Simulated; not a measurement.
# SiBH₃SeS: geometry optimisation

Aim: relax SiBH₃SeS at this level.

Program: an electronic-structure code. Level of theory: RKS PBE0-D4/def2-SVPD. These are calculated values, not measurements.

## (1) The system as given

SMILES `[SeH][SiH]1BS1`, 7 atoms, charge 0, spin multiplicity 1.

Atoms are counted from 1 here; the program's logs count them from 0.

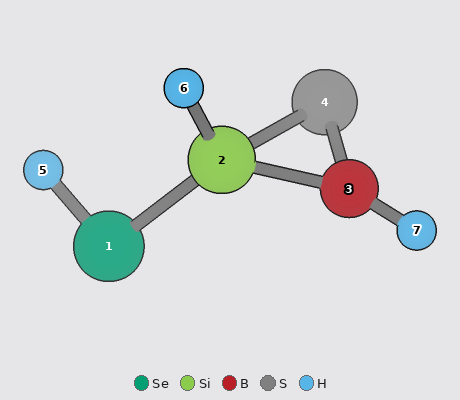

Start geometry, drawn with selenium teal, silicon green, boron red, sulfur grey, hydrogen blue; atoms are numbered from 1 in the order of the file.

Coordinates:

```xyz
7
BH3SSeSi
Se   -1.4380    1.3430   -1.0921
Si    0.3155    0.2881   -0.0665
B     0.0844   -0.9061    1.4516
S     0.2719   -1.9458    0.0181
H    -0.6946    1.5082   -2.3697
H     1.6235    0.7793   -0.6047
H    -0.1014   -1.1347    2.6177
```

## (2) Relaxation

input.yaml

```yaml
crystal:
  periodic: [false, false, false]
  atoms:
    - { symbol: Se, position_ang: [-1.437982, 1.342972, -1.092112] }
    - { symbol: Si, position_ang: [0.315477, 0.288052, -0.066533] }
    - { symbol: B, position_ang: [0.084434, -0.906111, 1.451573] }
    - { symbol: S, position_ang: [0.27188, -1.945843, 0.018105] }
    - { symbol: H, position_ang: [-0.694563, 1.508171, -2.369674] }
    - { symbol: H, position_ang: [1.623479, 0.779344, -0.604714] }
    - { symbol: H, position_ang: [-0.101425, -1.134685, 2.617654] }
basis:
  gaussian: { orbitals: def2-SVPD }
hamiltonian:
  xc: pbe0
  dispersion: d4
output:
  forces: true
relax:
  f_tol: 0.003
  max_steps: 120
```

Started as:

```console
$ dft run input.yaml --threads 1 --pin off --max-ram 2560MiB --backend cpu --events-out ev --progress --plain --runs-dir out
```

The log of the run:

```text
Warning: RAYON_NUM_THREADS=1 ignored (pool sized by the plan → 1); use --threads N
The last accepted step is kept in <dir> (removed where the run ends without a failure and the disk answers)
Engine: dft, aarch64-unknown-linux-gnu
Functional definition: PBE0
  parameter a = 0.25
  parameter kappa = 0.804
  parameter beta = 0.06672455060314922
  exchange = (1 - a)*pbe_x(kappa = kappa, mu = beta*pi^2/3) + a*exact_x
  correlation = pbe_c(beta = beta)
1383 factors; integrals over basis functions are off by at most 4.0e-4 eV
mean field evaluation 1: about -84757.5590 eV, gradient 2.0e1 eV
mean field evaluation 2: about -84757.1431 eV, gradient 2.2e1 eV
mean field evaluation 4: about -84758.8813 eV, gradient 1.5e0 eV
mean field evaluation 8: about -84758.8951 eV, gradient 1.3e-1 eV
mean field evaluation 16: about -84758.8952 eV, gradient 9.7e-6 eV
mean field -84758.89517505 eV, -3114.8319460406 hartree, gradient 9.9e-6 eV, S^2 0.000000; 0 other end points of the search recorded, 0 dependent functions left out
the calculation of the forces begins
reference -84758.89522346 eV, -3114.8319478194 hartree; 36, 36 occupied and 100, 100 virtual orbitals, 1383 factors
relax step   1: F+E_penalty+E_count = -84759.07853357 eV  Δ(F+E_penalty+E_count) = +0.000e0 eV  max|allowed force component| = 4.696e-1 eV/Å  Δτ_max = 0.0000 Å  (28 SCF iters, accepted)
these checks for a lower state are left out or cut short: starts, cluster_reference, orbital_swaps, neighbouring_geometries, increment
1383 factors; integrals over basis functions are off by at most 4.0e-4 eV
mean field -84758.90695457 eV, -3114.8323789300 hartree, gradient 6.7e-5 eV, S^2 0.000000; 0 other end points of the search recorded, 0 dependent functions left out
the calculation of the forces begins
reference -84758.90700297 eV, -3114.8323807084 hartree; 36, 36 occupied and 100, 100 virtual orbitals, 1383 factors
relax step   2: F+E_penalty+E_count = -84759.09118212 eV  Δ(F+E_penalty+E_count) = -1.265e-2 eV  max|allowed force component| = 1.999e-1 eV/Å  Δτ_max = 0.0181 Å  (28 SCF iters, accepted)
these checks for a lower state are left out or cut short: starts, cluster_reference, orbital_swaps, neighbouring_geometries, increment
1383 factors; integrals over basis functions are off by at most 4.0e-4 eV
mean field -84758.90839829 eV, -3114.8324319854 hartree, gradient 6.7e-5 eV, S^2 0.000000; 0 other end points of the search recorded, 0 dependent functions left out
the calculation of the forces begins
reference -84758.90844669 eV, -3114.8324337643 hartree; 36, 36 occupied and 100, 100 virtual orbitals, 1383 factors
relax step   3: F+E_penalty+E_count = -84759.09286660 eV  Δ(F+E_penalty+E_count) = -1.684e-3 eV  max|allowed force component| = 3.559e-2 eV/Å  Δτ_max = 0.0099 Å  (27 SCF iters, accepted)
these checks for a lower state are left out or cut short: starts, cluster_reference, orbital_swaps, neighbouring_geometries, increment
1383 factors; integrals over basis functions are off by at most 4.0e-4 eV
mean field evaluation 32: about -84758.9086 eV, gradient 6.6e-5 eV
mean field -84758.90858904 eV, -3114.8324389955 hartree, gradient 6.6e-5 eV, S^2 0.000000; 0 other end points of the search recorded, 0 dependent functions left out
the calculation of the forces begins
reference -84758.90863746 eV, -3114.8324407750 hartree; 36, 36 occupied and 100, 100 virtual orbitals, 1383 factors
relax step   4: F+E_penalty+E_count = -84759.09297209 eV  Δ(F+E_penalty+E_count) = -1.055e-4 eV  max|allowed force component| = 2.861e-2 eV/Å  Δτ_max = 0.0081 Å  (28 SCF iters, accepted)
these checks for a lower state are left out or cut short: starts, cluster_reference, orbital_swaps, neighbouring_geometries, increment
1383 factors; integrals over basis functions are off by at most 4.0e-4 eV
mean field -84758.90870673 eV, -3114.8324433206 hartree, gradient 1.7e-5 eV, S^2 0.000000; 0 other end points of the search recorded, 0 dependent functions left out
the calculation of the forces begins
reference -84758.90875514 eV, -3114.8324450997 hartree; 36, 36 occupied and 100, 100 virtual orbitals, 1383 factors
relax step   5: F+E_penalty+E_count = -84759.09311700 eV  Δ(F+E_penalty+E_count) = -1.449e-4 eV  max|allowed force component| = 1.691e-2 eV/Å  Δτ_max = 0.0039 Å  (24 SCF iters, accepted)
these checks for a lower state are left out or cut short: starts, cluster_reference, orbital_swaps, neighbouring_geometries, increment
1383 factors; integrals over basis functions are off by at most 4.0e-4 eV
mean field -84758.90873011 eV, -3114.8324441798 hartree, gradient 1.3e-5 eV, S^2 0.000000; 0 other end points of the search recorded, 0 dependent functions left out
the calculation of the forces begins
reference -84758.90877853 eV, -3114.8324459591 hartree; 36, 36 occupied and 100, 100 virtual orbitals, 1383 factors
relax step   6: F+E_penalty+E_count = -84759.09313121 eV  Δ(F+E_penalty+E_count) = -1.421e-5 eV  max|allowed force component| = 1.021e-2 eV/Å  Δτ_max = 0.0035 Å  (24 SCF iters, accepted)
these checks for a lower state are left out or cut short: starts, cluster_reference, orbital_swaps, neighbouring_geometries, increment
1383 factors; integrals over basis functions are off by at most 4.0e-4 eV
mean field -84758.90873788 eV, -3114.8324444652 hartree, gradient 3.4e-5 eV, S^2 0.000000; 0 other end points of the search recorded, 0 dependent functions left out
the calculation of the forces begins
reference -84758.90878629 eV, -3114.8324462444 hartree; 36, 36 occupied and 100, 100 virtual orbitals, 1383 factors
relax step   7: F+E_penalty+E_count = -84759.09314348 eV  Δ(F+E_penalty+E_count) = -1.227e-5 eV  max|allowed force component| = 4.454e-3 eV/Å  Δτ_max = 0.0011 Å  (20 SCF iters, accepted)
these checks for a lower state are left out or cut short: starts, cluster_reference, orbital_swaps, neighbouring_geometries, increment
1383 factors; integrals over basis functions are off by at most 4.0e-4 eV
mean field -84758.90872720 eV, -3114.8324440728 hartree, gradient 1.9e-5 eV, S^2 0.000000; 0 other end points of the search recorded, 0 dependent functions left out
the calculation of the forces begins
reference -84758.90877561 eV, -3114.8324458520 hartree; 36, 36 occupied and 100, 100 virtual orbitals, 1383 factors
relax step   8: F+E_penalty+E_count = -84759.09314434 eV  Δ(F+E_penalty+E_count) = -8.640e-7 eV  max|allowed force component| = 4.032e-3 eV/Å  Δτ_max = 0.0010 Å  (21 SCF iters, accepted)
these checks for a lower state are left out or cut short: starts, cluster_reference, orbital_swaps, neighbouring_geometries, increment
1383 factors; integrals over basis functions are off by at most 4.0e-4 eV
mean field -84758.90872725 eV, -3114.8324440745 hartree, gradient 9.1e-6 eV, S^2 0.000000; 0 other end points of the search recorded, 0 dependent functions left out
the calculation of the forces begins
reference -84758.90877566 eV, -3114.8324458537 hartree; 36, 36 occupied and 100, 100 virtual orbitals, 1383 factors
relax step   9: F+E_penalty+E_count = -84759.09314499 eV  Δ(F+E_penalty+E_count) = -6.469e-7 eV  max|allowed force component| = 1.023e-3 eV/Å  Δτ_max = 0.0005 Å  (21 SCF iters, accepted)
1383 factors; integrals over basis functions are off by at most 4.0e-4 eV
mean field evaluation 64: about -84758.9022 eV, gradient 4.4e-1 eV
mean field -84758.90872725 eV, -3114.8324440745 hartree, gradient 9.1e-6 eV, S^2 0.000000; 1 other end points of the search recorded, 0 dependent functions left out
the calculation of the forces begins
reference -84758.90877566 eV, -3114.8324458537 hartree; 36, 36 occupied and 100, 100 virtual orbitals, 1383 factors
Total energy: -84759.09319341 eV, -3114.8392230808 hartree
Atom 0 at    -1.420597     1.334877    -1.083883 Å, force    -0.000060    -0.000099    -0.000421 eV/Å
Atom 1 at     0.315658     0.272029    -0.079543 Å, force     0.000292    -0.000453     0.001023 eV/Å
Atom 2 at     0.082812    -0.896352     1.445989 Å, force     0.000054     0.000695    -0.000173 eV/Å
Atom 3 at     0.266137    -1.926463     0.015279 Å, force    -0.000095    -0.000015    -0.000458 eV/Å
Atom 4 at    -0.698163     1.497075    -2.356996 Å, force    -0.000260     0.000038     0.000140 eV/Å
Atom 5 at     1.614691     0.780468    -0.590640 Å, force     0.000150    -0.000051    -0.000157 eV/Å
Atom 6 at    -0.099238    -1.129734     2.604093 Å, force    -0.000082    -0.000115     0.000045 eV/Å
Dipole moment:     0.122924     0.169644    -0.099398 e Å
```

It took 82 s on 1 thread of Arm Neoverse V2, shared host; peak memory 0.36 GiB.

The steps of the relaxation:

```
step  energy from step 1 (eV)  largest force component (eV/Å)
   1                   0.0000                          0.4696
   2                  -0.0126                          0.1999
   3                  -0.0143                          0.0356
   4                  -0.0144                          0.0286
   5                  -0.0146                          0.0169
   6                  -0.0146                          0.0102
   7                  -0.0146                          0.0045
   8                  -0.0146                          0.0040
   9                  -0.0146                          0.0010
```

Bonds that changed most:

```
   bond  before (Å)  after (Å)  change (Å)
 Si2–S4       2.236      2.201      -0.035
Se1–Si2       2.289      2.270      -0.019
 Se1–H5       1.487      1.473      -0.015
 Si2–H6       1.497      1.486      -0.012
 Si2–B3       1.945      1.936      -0.010
  B3–S4       1.781      1.772      -0.008
  B3–H7       1.203      1.195      -0.007
```

## (3) Outcome

| quantity | value |
| --- | --- |
| energy gained | 0.0146 eV |
| root mean square move | 0.018 Å |
| dipole moment | 1.11 D |

Bond lengths: Se1–Si2 2.270 Å, Se1–H5 1.473 Å, Si2–B3 1.936 Å, Si2–S4 2.201 Å, Si2–H6 1.486 Å, B3–S4 1.772 Å, B3–H7 1.195 Å. Angles: Si2–Se1–H5 93.4°, Se1–Si2–B3 122.6°, Se1–Si2–S4 118.0°, Se1–Si2–H6 110.9°, B3–Si2–S4 50.2°, B3–Si2–H6 125.7°, S4–Si2–H6 112.1°, Si2–B3–S4 72.7°, Si2–B3–H7 154.1°, S4–B3–H7 133.2°, Si2–S4–B3 57.1°. No frequencies were computed here.
